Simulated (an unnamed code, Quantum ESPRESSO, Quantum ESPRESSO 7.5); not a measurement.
**H-GeGe-H chair, 1 layer against a metal electrode**

Aim: potential against charge for H-GeGe-H chair, 1 layer facing a metal electrode, and the capacitance that follows.

Program: Quantum ESPRESSO 7.5. Level of theory: plane-wave DFT, PBE, GBRV ultrasoft pseudopotentials (geometry by the unnamed code with PAW datasets; geometry under PBE). Results are calculated unless marked as measured.

### 1. Set-up

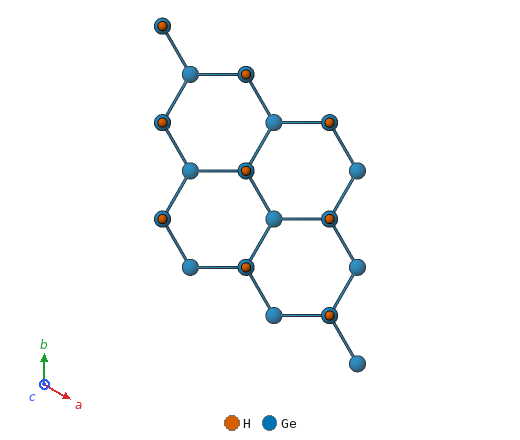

The starting structure, seen from above (hydrogen orange, germanium blue). 3×3×1 cells are drawn.

The cell holds 4 atoms: 2 H and 2 Ge. Cell: a = 3.960 Å, b = 3.960 Å, c = 19.820 Å, α = 90.0°, β = 90.0°, γ = 120.0°. Vacuum lies along c.

Structure file:

```cif
data_structure
_symmetry_space_group_name_H-M 'P 1'
_symmetry_Int_Tables_number 1
_cell_length_a 3.9600
_cell_length_b 3.9600
_cell_length_c 19.8200
_cell_angle_alpha 90.000
_cell_angle_beta 90.000
_cell_angle_gamma 120.000
_cell_volume 269.17
loop_
_atom_site_label
_atom_site_type_symbol
_atom_site_fract_x
_atom_site_fract_y
_atom_site_fract_z
_atom_site_occupancy
H1 H 0.66667 0.33333 0.40363 1
Ge2 Ge 0.66667 0.33333 0.47982 1
Ge3 Ge 0.33333 0.66667 0.52018 1
H4 H 0.33333 0.66667 0.59637 1
```

This sheet is a model structure: its symmetry is held, and its stability is not tested here.

### 2. Relaxation with the unnamed code

A relaxation in the unnamed code fixes the structure of this slab for the runs on it.

Input file input.yaml:

```yaml
crystal:
  lattice:
    - [3.96, 0.0, 0.0]
    - [-1.98, 3.429460599, 0.0]
    - [0.0, 0.0, 19.82]
  atoms:
    - { symbol: H, position: [0.6666666667, 0.3333333333, 0.4036326942] }
    - { symbol: Ge, position: [0.6666666667, 0.3333333333, 0.4798183653] }
    - { symbol: Ge, position: [0.3333333333, 0.6666666667, 0.5201816347] }
    - { symbol: H, position: [0.3333333333, 0.6666666667, 0.5963673058] }
kpoints:
  mp_grid: { grid: [12, 12, 1] }
hamiltonian:
  xc: pbe
scf:
  occupations: { method: fermi_dirac, width: 0.05 }
  convergence: { dr2_threshold: 1.0e-08 }
efield:
  axis: 3
  dipole_correction: true
  ramp_position: 0.97
  ramp_width: 0.04
relax:
  f_tol: 0.01
  cell: { fix: [c, alpha, beta] }
output:
  write_potential: true
  write_density: true
  volumetric_format: npy
```

Command:

```sh
$ dft run input.yaml --threads 4 --pin off --max-ram 8192MiB --backend cpu --events-out ev --progress --plain --runs-dir out
```

Numbers of over 12 decimals in the logs are rounded to 6 here.

The program printed:

```text
Warning: relax.cell: scf.convergence.dr2_threshold = 1e-8 eV is looser than the 4e-10 eV advised for a relaxation that steers and ends on the stress (1e-10 eV for each atom of the cell: 4). What an SCF threshold leaves in a stress goes as its square root, and in the free energy as the threshold itself, and one threshold admits the most on a small cell: [figures from the program's tests cut] Set scf.convergence.dr2_threshold to 4e-10 eV or tighter. The threshold is an SCF's pass mark: one that does not reach it within its budget of iterations ends unconverged, or closes short of it on a stop that the run arms, and scf.convergence.dr2_threshold's page says what that costs each kind of run
Engine: dft, aarch64-unknown-linux-gnu
Pseudopotentials: kind: paw
Pseudopotential: H, paw, valence charge 1, recommended cutoff 420 eV (normal), H.paw
Pseudopotential: Ge, paw, valence charge 14, recommended cutoff 420 eV (normal), Ge.paw
Functional definition: PBE
  parameter kappa = 0.804
  parameter beta = 0.066725
  exchange = pbe_x(kappa = kappa, mu = beta*pi^2/3)
  correlation = pbe_c(beta = beta)
Crystal: 4 atoms, lattice volume = 269.169 Å³
Basis set: ecut = 420 eV, 5299 PW (Γ), exchange–correlation on 54×54×270 points (8 copies of the dense FFT grid, shifted against one another)
Bands: 19, of which v1, the nominal top of the filled ones, is band 15 counted from 1 (14 counted from 0)
Symmetry: 6 space group operations
k-points: 19 of 144 (time reversal used)
Non-local potential: H, projectors of the file, l = 0: 2, l = 1: 1
Non-local potential: Ge, projectors of the file, l = 0: 2, l = 1: 2, l = 2: 3, l = 3: 1
PAW form: soft (Blöchl's): semilocal exchange-correlation on the pseudo side does not see the compensation charge
PAW one-centre angular grid: H, 110 points (default); XC on 64 Gauss nodes
PAW one-centre angular grid: Ge, 590 points (default); XC on 64 Gauss nodes
Initial density: superposition of atomic densities (neutral atoms: chi_scale 0, normalization atom), corrected by the library's trained network
Initial wavefunctions: pseudopotential atomic-orbital guess
Functional: x = pbe(κ = 0.804, μ = 0.219515), c = pbe(β = 0.066725)
SCF iter   1: F=—  HF=-8621.246582 eV  |F-HF|=—  |Δ(HF+E_count)|=         —  Δρ=7.60e-4  dr2=5.16e-3  ethr=1.77e-3  p=-0.000 e·Å  D=-5.63e-5 V/Å  ΔV_dip=0.00 eV  dr2_dipole=6.90e-9  V_vac-E_F(+/−)=4.16/4.15 eV  ⟨swp⟩=6.3  Hψ=1895  notcnv=0
efield: sawtooth ramp at fractional position 0.9700 (set: `efield.ramp_position`, or a place that a band, a saddle search or an elastic batch's reference lends), width 0.0400; the density the first Hamiltonian is built on has a dipole p = -0.000 e·Å; the dipole correction subtracts the counter field D = -5.63e-5 V/Å, which shifts the + side's vacuum level by +0.00 eV against the − side's; the planar-averaged density in the ramp window peaks in size at 1.3e-5 e/Å³
preconditioner: auto → Resta (q_TF=auto, 1.893 Å⁻¹)  ε∞=1.6  [insulator: Δε(μ)=1.456 eV  Ē_g=9.331 eV  σ=0.050 eV  W_gap=1.00  n_scr=28 (ndim 8)  ℏωp=7.2 eV  f_vac=0.734  D(μ)=0.00/eV (n_scr^D=0)  ε∞_Penn≈1.6  vacuum switching on, ρ_ref=6.3e-3 e/Å³]
SCF iter   2: F=—  HF=-8621.245306 eV  |F-HF|=—  |Δ(HF+E_count)|=   1.28e-3  Δρ=4.49e-4  dr2=1.08e-3  ethr=1.72e-5  p=-0.000 e·Å  D=-1.30e-5 V/Å  ΔV_dip=0.00 eV  dr2_dipole=1.61e-11  V_vac-E_F(+/−)=3.97/3.97 eV  ⟨swp⟩=2.0  Hψ=870  notcnv=0
SCF iter   3: F=—  HF=-8621.246008 eV  |F-HF|=—  |Δ(HF+E_count)|=   7.02e-4  Δρ=1.55e-4  dr2=1.79e-4  ethr=3.62e-6  p=-0.000 e·Å  D=-6.70e-6 V/Å  ΔV_dip=0.00 eV  dr2_dipole=2.19e-9  V_vac-E_F(+/−)=3.89/3.89 eV  ⟨swp⟩=2.0  Hψ=691  notcnv=0
SCF iter   4: F=—  HF=-8621.246504 eV  |F-HF|=—  |Δ(HF+E_count)|=   4.96e-4  Δρ=6.87e-5  dr2=1.16e-5  ethr=5.96e-7  p=0.000 e·Å  D=2.09e-5 V/Å  ΔV_dip=-0.00 eV  dr2_dipole=1.35e-9  V_vac-E_F(+/−)=3.83/3.83 eV  ⟨swp⟩=2.2  Hψ=532  notcnv=0
SCF iter   5: F=—  HF=-8621.246513 eV  |F-HF|=—  |Δ(HF+E_count)|=   9.00e-6  Δρ=9.16e-6  dr2=2.86e-7  ethr=3.85e-8  p=-0.000 e·Å  D=-1.48e-5 V/Å  ΔV_dip=0.00 eV  dr2_dipole=1.43e-8  V_vac-E_F(+/−)=3.82/3.82 eV  ⟨swp⟩=2.0  Hψ=656  notcnv=0
SCF iter   6: F=—  HF=-8621.246527 eV  |F-HF|=—  |Δ(HF+E_count)|=   1.45e-5  Δρ=5.22e-6  dr2=4.13e-7  ethr=9.52e-10  p=0.000 e·Å  D=7.75e-5 V/Å  ΔV_dip=-0.00 eV  dr2_dipole=8.67e-8  V_vac-E_F(+/−)=3.82/3.82 eV  ⟨swp⟩=2.0  Hψ=646  notcnv=0
SCF iter   7: F=-8621.246527 eV  HF=-8621.246527 eV  |F-HF|=1.81e-8  |Δ(HF+E_count)|=   8.30e-8  Δρ=1.44e-6  dr2=4.57e-9  ethr=3.33e-11  p=0.000 e·Å  D=8.20e-6 V/Å  ΔV_dip=-0.00 eV  dr2_dipole=3.03e-10  V_vac-E_F(+/−)=3.82/3.82 eV  ⟨swp⟩=7.0  Hψ=2317  notcnv=0
SCF 1 converged in 7 iterations: F = -8621.246527 eV  dr2 = 4.57e-9
  greatest PAW one-centre occupation: 0.998 electrons in one spin orbital (limit 2), on the Ge atom at site 2 (counted from 0), in its partial waves of l = 2
relax step   1: F+E_penalty+E_count = -8621.24652737 eV  Δ(F+E_penalty+E_count) = +0.000e0 eV  max|allowed force component| = 7.200e-1 eV/Å  Δτ_max = 0.0000 Å  P = +0.878 GPa  Ω = 269.169 Å³  fix = [c, alpha, beta]  reactions: c +1.057 GPa  (7 SCF iters, accepted)
Crystal: 4 atoms, lattice volume = 280.026 Å³
Basis set: ecut = 420 eV, 5539 PW (Γ), exchange–correlation on 54×54×270 points (8 copies of the dense FFT grid, shifted against one another)
Initial density: handed on by an earlier stage of this run
Initial wavefunctions: those handed on with the density
iter 1 solved again at ethr=4.39e-5 eV; its pass at ethr=3.10e-3 eV (dr2=1.32e-2 eV) is discarded
SCF iter   1: F=—  HF=-8621.303825 eV  |F-HF|=—  |Δ(HF+E_count)|=         —  Δρ=2.21e-3  dr2=1.33e-2  ethr=4.39e-5  p=-0.000 e·Å  D=-1.03e-5 V/Å  ΔV_dip=0.00 eV  dr2_dipole=1.33e-9  V_vac-E_F(+/−)=4.11/4.11 eV  ⟨swp⟩=1.3  Hψ=2251  notcnv=0
efield: sawtooth ramp at fractional position 0.9700 (set: `efield.ramp_position`, or a place that a band, a saddle search or an elastic batch's reference lends), width 0.0400; the density the first Hamiltonian is built on has a dipole p = -0.000 e·Å; the dipole correction subtracts the counter field D = -1.03e-5 V/Å, which shifts the + side's vacuum level by +0.00 eV against the − side's; the planar-averaged density in the ramp window peaks in size at 2.6e-6 e/Å³
preconditioner: auto → Resta (q_TF=auto, 1.880 Å⁻¹)  ε∞=1.6  [insulator: Δε(μ)=1.100 eV  Ē_g=9.164 eV  σ=0.050 eV  W_gap=1.00  n_scr=28 (ndim 8)  ℏωp=7.0 eV  f_vac=0.741  D(μ)=0.00/eV (n_scr^D=0)  ε∞_Penn≈1.6  vacuum switching on, ρ_ref=6.1e-3 e/Å³]
[...]
relax step   3: F+E_penalty+E_count = -8621.30133152 eV  Δ(F+E_penalty+E_count) = -1.502e-3 eV  max|allowed force component| = 2.123e-1 eV/Å  Δτ_max = 0.0452 Å  P = -0.236 GPa  Ω = 286.691 Å³  energy of the carried Pulay correction = -2.096e-3 eV  fix = [c, alpha, beta]  reactions: c -0.241 GPa  (8 SCF iters, accepted)
[...]
relax step   4: F+E_penalty+E_count = -8621.30860789 eV  Δ(F+E_penalty+E_count) = -7.276e-3 eV  max|allowed force component| = 8.754e-3 eV/Å  Δτ_max = 0.0214 Å  P = -0.009 GPa  Ω = 284.459 Å³  energy of the carried Pulay correction = -1.837e-3 eV  fix = [c, alpha, beta]  reactions: c +0.000 GPa  (7 SCF iters, accepted)
Basis set: ecut = 420 eV, 5539 PW (Γ), exchange–correlation on 60×60×270 points (8 copies of the dense FFT grid, shifted against one another)
Initial wavefunctions: pseudopotential atomic-orbital guess (no wavefunctions were taken with the density)
iter 1 solved again at ethr=6.08e-7 eV; its pass at ethr=3.10e-3 eV (dr2=1.82e-4 eV) is discarded
SCF iter   1: F=—  HF=-8621.274369 eV  |F-HF|=—  |Δ(HF+E_count)|=         —  Δρ=6.58e-4  dr2=5.54e-5  ethr=6.08e-7  p=-0.000 e·Å  D=-3.29e-6 V/Å  ΔV_dip=0.00 eV  dr2_dipole=3.58e-10  V_vac-E_F(+/−)=4.42/4.42 eV  ⟨swp⟩=2.5  Hψ=2714  notcnv=0
efield: sawtooth ramp at fractional position 0.9700 (set: `efield.ramp_position`, or a place that a band, a saddle search or an elastic batch's reference lends), width 0.0400; the density the first Hamiltonian is built on has a dipole p = -0.000 e·Å; the dipole correction subtracts the counter field D = -3.29e-6 V/Å, which shifts the + side's vacuum level by +0.00 eV against the − side's; the planar-averaged density in the ramp window peaks in size at 6.3e-7 e/Å³
preconditioner: auto → Resta (q_TF=auto, 1.875 Å⁻¹)  ε∞=1.6  [insulator: Δε(μ)=0.998 eV  Ē_g=9.049 eV  σ=0.050 eV  W_gap=1.00  n_scr=28 (ndim 8)  ℏωp=7.0 eV  f_vac=0.735  D(μ)=0.00/eV (n_scr^D=0)  ε∞_Penn≈1.6  vacuum switching on, ρ_ref=5.9e-3 e/Å³]
SCF iter   2: F=—  HF=-8621.296967 eV  |F-HF|=—  |Δ(HF+E_count)|=   2.26e-2  Δρ=3.30e-4  dr2=9.23e-6  ethr=1.85e-7  p=0.000 e·Å  D=3.67e-6 V/Å  ΔV_dip=-0.00 eV  dr2_dipole=1.72e-10  V_vac-E_F(+/−)=4.43/4.43 eV  ⟨swp⟩=2.8  Hψ=551  notcnv=0
SCF iter   3: F=—  HF=-8621.306621 eV  |F-HF|=—  |Δ(HF+E_count)|=   9.65e-3  Δρ=1.52e-4  dr2=4.52e-6  ethr=3.08e-8  p=-0.000 e·Å  D=-1.56e-6 V/Å  ΔV_dip=0.00 eV  dr2_dipole=1.09e-10  V_vac-E_F(+/−)=4.43/4.43 eV  ⟨swp⟩=3.0  Hψ=572  notcnv=0
SCF iter   4: F=—  HF=-8621.310694 eV  |F-HF|=—  |Δ(HF+E_count)|=   4.07e-3  Δρ=1.73e-5  dr2=3.26e-7  ethr=1.51e-8  p=0.000 e·Å  D=1.54e-5 V/Å  ΔV_dip=-0.00 eV  dr2_dipole=4.32e-9  V_vac-E_F(+/−)=4.42/4.42 eV  ⟨swp⟩=3.8  Hψ=811  notcnv=0
SCF iter   5: F=—  HF=-8621.310774 eV  |F-HF|=—  |Δ(HF+E_count)|=   8.04e-5  Δρ=4.48e-6  dr2=4.07e-8  ethr=1.09e-9  p=-0.000 e·Å  D=-1.40e-5 V/Å  ΔV_dip=0.00 eV  dr2_dipole=4.49e-9  V_vac-E_F(+/−)=4.42/4.42 eV  ⟨swp⟩=2.0  Hψ=691  notcnv=0
SCF iter   6: F=—  HF=-8621.310783 eV  |F-HF|=—  |Δ(HF+E_count)|=   8.53e-6  Δρ=1.29e-6  dr2=1.35e-8  ethr=3.33e-11  p=0.000 e·Å  D=1.18e-5 V/Å  ΔV_dip=-0.00 eV  dr2_dipole=2.47e-9  V_vac-E_F(+/−)=4.42/4.42 eV  ⟨swp⟩=12.6  Hψ=2593  notcnv=0
SCF iter   7: F=-8621.310784 eV  HF=-8621.310784 eV  |F-HF|=1.10e-7  |Δ(HF+E_count)|=   6.95e-7  Δρ=4.93e-7  dr2=8.83e-10  ethr=3.33e-11  p=-0.000 e·Å  D=-1.04e-6 V/Å  ΔV_dip=0.00 eV  dr2_dipole=7.13e-11  V_vac-E_F(+/−)=4.42/4.42 eV  ⟨swp⟩=9.6  Hψ=2224  notcnv=0
SCF 5 converged in 7 iterations: F = -8621.310784 eV  dr2 = 8.83e-10
relax step   5: F+E_penalty+E_count = -8621.31078367 eV  Δ(F+E_penalty+E_count) = -2.176e-3 eV  max|allowed force component| = 8.105e-3 eV/Å  Δτ_max = 0.0000 Å  P = -0.004 GPa  Ω = 284.459 Å³  fix = [c, alpha, beta]  reactions: c -0.001 GPa  stress off target by 5.82e-3 GPa on what of the cell is left free  SCF on the basis re-selected at this cell (its energy is not comparable with the rows above)  (7 SCF iters)
basis re-selected at this cell: Δ(F+E_penalty+E_count) = -2.176e-3 eV, ΔP = +0.005 GPa vs the last step (what re-selecting the basis moved, of the pressure what is left beyond the Pulay correction that the steps carried, after the strain that the cell walked since its last selection, with what the two solves' SCF thresholds leave and, on support functions, any second-order correction that the steps lacked; it is no measure of the basis error at this ecutwfc). The dense FFT grid was sized anew with the basis: this SCF ran on 30×30×135 points, the steps before it on 27×27×135, so part of this shift can come from that change (see relax.cell in the input reference). [rest of the remark cut]
WARN: The output density's exchange-correlation potential varies sharply where the density is thin. Do not read a vacuum level from v_tot or v_xc, or from such a field of the output density. On a cell that repeats whose density bears no net charge and no dipole along the vacuum's axis use v_es (v_loc + v_h of the components); under efield.dipole_correction with no amplitude use v_es + v_field, which holds any externa [...]
SCF converged after 7 iterations
Free energy (F): -8621.310784 eV
Harris-Foulkes:  -8621.310784 eV  (|F-HF|=1.10e-7)
Internal energy: -8621.310783 eV  (E = F + TS)
E sigma→0 (E₀):  -8621.310783 eV
Entropy (-TS):   -0.000001 eV (-0.000 meV/atom)
Fermi energy:    -2.251731 eV
Dipole field:    D = 0.000008 V/Å  (p = 0.000013 e·Å, saw-weighted, corrected)
Work function:   Φ+ = 4.4188 eV   Φ− = 4.4189 eV
Levels:          The Fermi level and band energies are counted from a zero that moves with the ramp; work functions are not
--- Per-component energies (eV) ---
  E_band       = -608.420130
  E_kinetic    = 248.008895
  E_local      = -19200.154106  (includes V_loc(G=0)·N_el)
  E_nonlocal   = 841.537291
  E_hartree    = 9141.390862
  E_xc         = -167.725225
  E_vxc        = -150.532678  (∫ρ·V_xc dr)
  E_paw        = -4042.362683  (= ΣΔE_a)
  E_vpaw       = -630.059839  (= ΣTr[D̂ρ^β])
  E_aug_tail   = -0.001835  (compensation charges beyond the density's cutoff)
  E_efield     = 0.000000  (sawtooth field / dipole correction)
  E_vefield    = -0.000050  (∫n·V_field dr)
  E_ewald      = 4557.996020
  E_smearing   = -0.000001  (= −TS)
  E_closure    = -0.000000  (closes the sum)
  Σ components = -8621.310784   (vs F -8621.310784, Δ=0.00e0)
--- Forces (eV/Å), atoms counted from 1 ---
  atom   1  H     -0.00000000    -0.00000000    -0.00126128
  atom   2  Ge    -0.00000000     0.00000000     0.00810219
  atom   3  Ge     0.00000000    -0.00000000    -0.00810704
  atom   4  H      0.00000000     0.00000000     0.00125679
  max |Σ_I F_I| component: 9.35e-6 eV/Å
--- Stress (GPa, compression-positive) ---
       -0.005821       0.000000       0.000000
        0.000000      -0.005821      -0.000000
        0.000000      -0.000000      -0.000517
  P = ⅓ Tr σ = -0.0041 GPa (-0.041 kbar)
--- Band table (eV; the first three rows and the last of 19) ---
  k-point 0: bands = [... 11 lower, -8.9538, -5.2094, -2.7760, -2.7760, -1.7687, 1.0784, 1.3565, 1.3565]
  k-point 1: bands = [... 11 lower, -8.9608, -5.2146, -3.6567, -2.9293, -0.9544, 1.1383, 1.1716, 1.6223]
  k-point 2: bands = [... 11 lower, -9.0110, -5.2432, -4.7643, -3.2819, -0.3872, 1.2746, 1.3934, 2.1882]
  k-point 18: bands = [... 11 lower, -11.1465, -5.9464, -5.7776, -5.7776, 1.6048, 1.8083, 1.8083, 3.9663]
--- Relaxed structure (4 steps of the walk, 4 accepted, 1 SCFs on fresh bases) ---
  F+E_penalty+E_count = -8621.31078367 eV   max|allowed force component| = 8.105e-3 eV/Å   (the final SCF, on the basis selected at the relaxed cell)
  cell:  # Å, volume = 284.4591 Å³
    - [4.070922, 0, 0]
    - [-2.035461, 3.525522, 0]
    - [0, 0, 19.82]
  atoms:
    - { symbol: H, position: [0.666667, 0.333333, 0.403158] }
    - { symbol: Ge, position: [0.666667, 0.333333, 0.481444] }
    - { symbol: Ge, position: [0.333333, 0.666667, 0.518556] }
    - { symbol: H, position: [0.333333, 0.666667, 0.596842] }
```

Elapsed: 9.1 s, on 4 threads of Arm Neoverse V2, shared host; peak memory 0.55 GiB.

The steps of the relaxation:

```
step  energy less that of the first step (eV)  largest force component (eV/Å)  pressure (GPa)  volume (Å³)
   1                                   0.0000                          0.7200            0.88       269.17
   2                                  -0.0533                          0.2123            0.37       280.03
   3                                  -0.0548                          0.2123           -0.24       286.69
   4                                  -0.0621                          0.0088           -0.01       284.46
  5*                                  -0.0643                          0.0081            0.00       284.46
```

Relaxation steps marked * repeat the geometry before them on a plane-wave basis chosen anew for their cell, so energy and pressure can jump there.

Forces are held to the 6 operations that the run works with; a distortion that breaks them can't arise in this run.

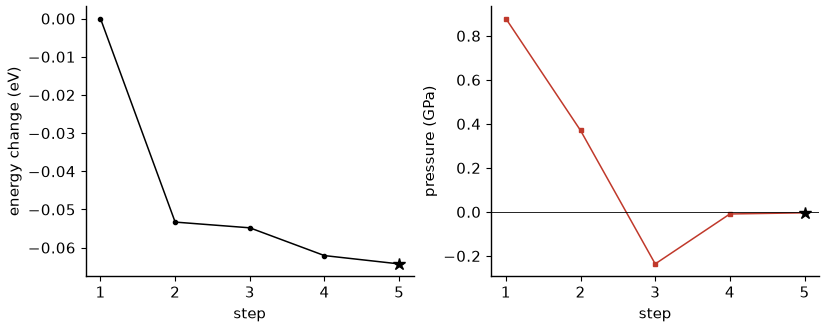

Energy and pressure along the relaxation. Stars mark steps on a basis chosen anew.

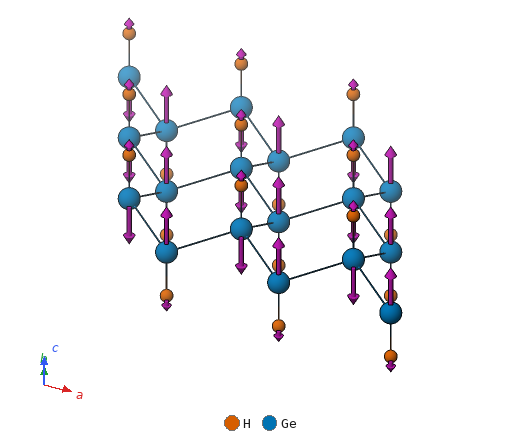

Displacements in the relaxation, exaggerated, measured against the changing cell; the longest in the cell stands for 0.03 Å. 3×3×1 cells are drawn.

```
cell as run  before  after  change
      a (Å)   3.960  4.071  +2.8 %
      b (Å)   3.960  4.071  +2.8 %
```

The atoms that moved most (Å, along periodic axes as changes of fractional coordinates times the final cell, across vacuum about the mean position):

```
atom     dx     dy      dz  length
 Ge3  0.000  0.000  -0.032   0.032
 Ge2  0.000  0.000   0.032   0.032
  H4  0.000  0.000   0.009   0.009
  H1  0.000  0.000  -0.009   0.009
```

Final coordinates:

```xyz
4
Lattice="4.0709 0.0000 0.0000 -2.0355 3.5255 0.0000 0.0000 0.0000 19.8200" Properties=species:S:1:pos:R:3
H     2.0355    1.1752    7.9906
Ge    2.0355    1.1752    9.5422
Ge    0.0000    2.3503   10.2778
H     0.0000    2.3503   11.8294
```

Numbers from this step:

```
free energy                                                      : -8621.3108 eV
Fermi energy                                                     : -2.252 eV
gap by band count                                                : 1.007 eV
symmetry operations                                              : 6
dipole along the normal                                          : 1.33e-5 e·Å
vacuum level at the upper face over a Fermi level inside the gap : 4.419 eV
vacuum level at the lower face over a Fermi level inside the gap : 4.419 eV
```

(Continued in part 2 of 5.)

[Logs are printed without paths, hosts, clocks, repeated set-up lines and the standing remarks that a program may print on its own settings, such as how far it seeks lower states.]

[Hosts, paths, dates, database ids (printed as entryN), source tags and the programs' standing remarks are cut or masked in the printed files.]

[Maps of the electrostatic potential energy from the unnamed code leave out the sawtooth potential of an applied field or a dipole correction, so their vacuum need not be flat; planar profiles and work functions include it.]
